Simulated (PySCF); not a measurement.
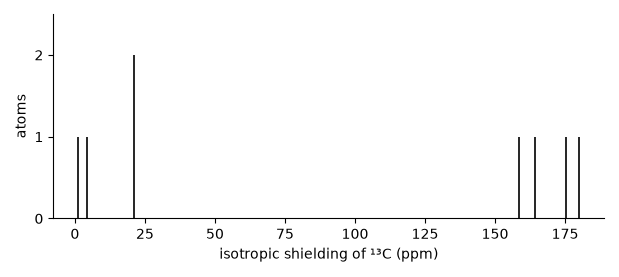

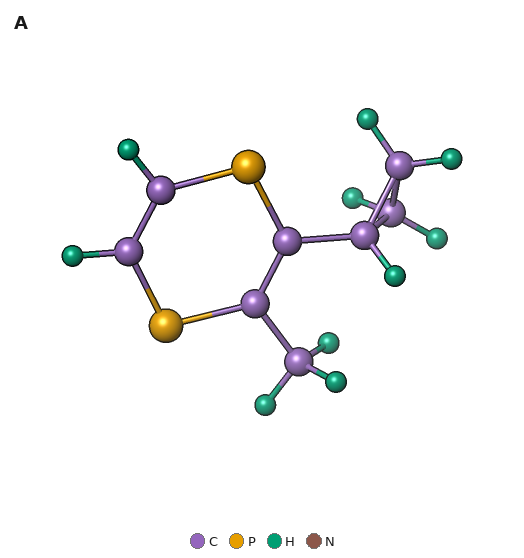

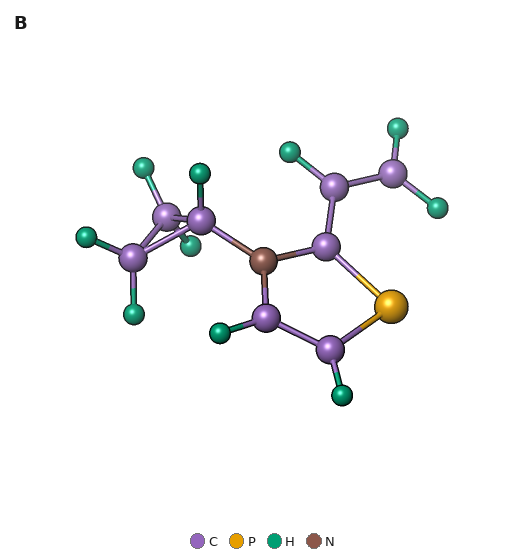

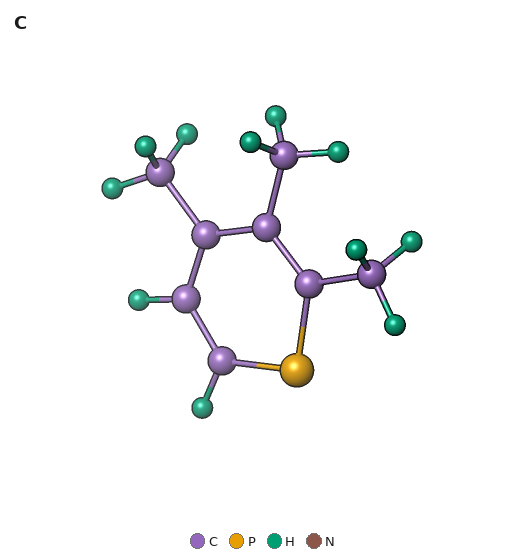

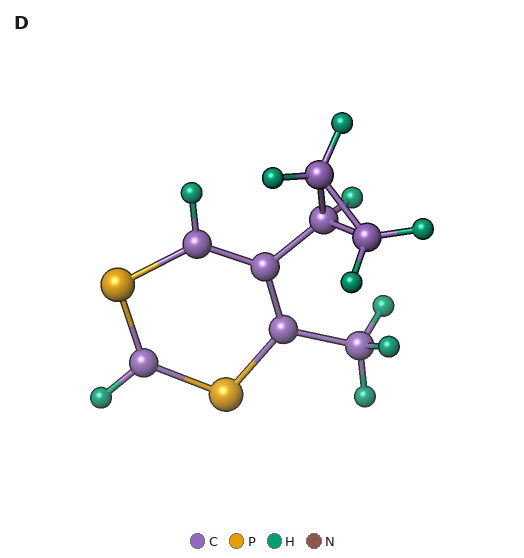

The sticks are computed shieldings of one of the molecules, for one fixed geometry (GFN2-xTB) with near-equal lines merged to their mean. Low shielding means a high chemical shift. Method: GIAO PBE0/pcSseg-1 NMR shielding, non-relativistic, gas phase (PySCF 2.14.0).

**Match the spectrum to a structure.**

A, `Cc1pccpc1C1CC1`. Its 8 C atoms give lines at 1.2, 4.4, 21.1 (2 atoms), 158.4, 164.3, 175.4, 180.0 ppm.

The geometry is semi-empirical. Around P such bond lengths and angles can be off by a tenth of an ångström or more and by several degrees, and values that hang on the shape move with them.

Run times: 4 timed runs behind this (PBE0/pcSseg-1 NMR shielding; inputs of 20 atoms) took 2 to 2.4 min of wall time each, on one thread (processor not recorded).
